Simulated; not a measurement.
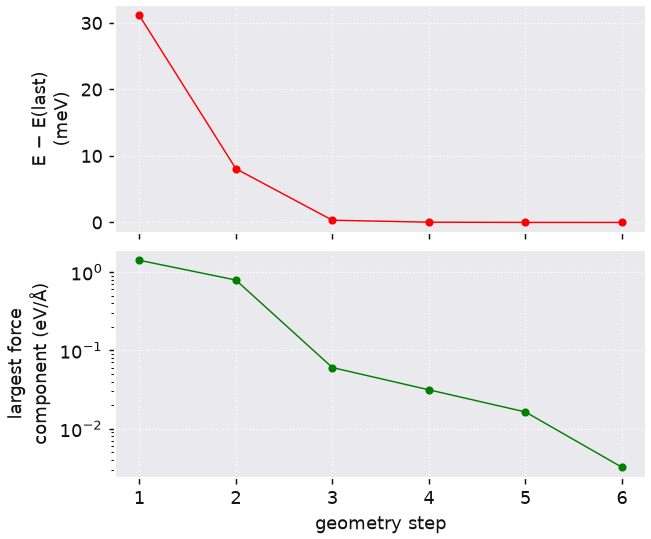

History of a geometry optimisation.

The run: CH$_{4}$O, by RKS PBE0-D4/def2-TZVP.

**How did it end, and what did it gain?**

The optimisation met its thresholds at geometry 6, counting the start as the first. The energy fell by about 31 meV from the first step to the last. The largest force on an atom goes from about 1.4 eV/Å at the start to 3 × 10⁻³ eV/Å at the end.

Time and hardware: the PBE0-D4/def2-TZVP relaxation behind this (6 atoms in its input) took 4 s on 2 threads (processor not recorded). The program was a development build.
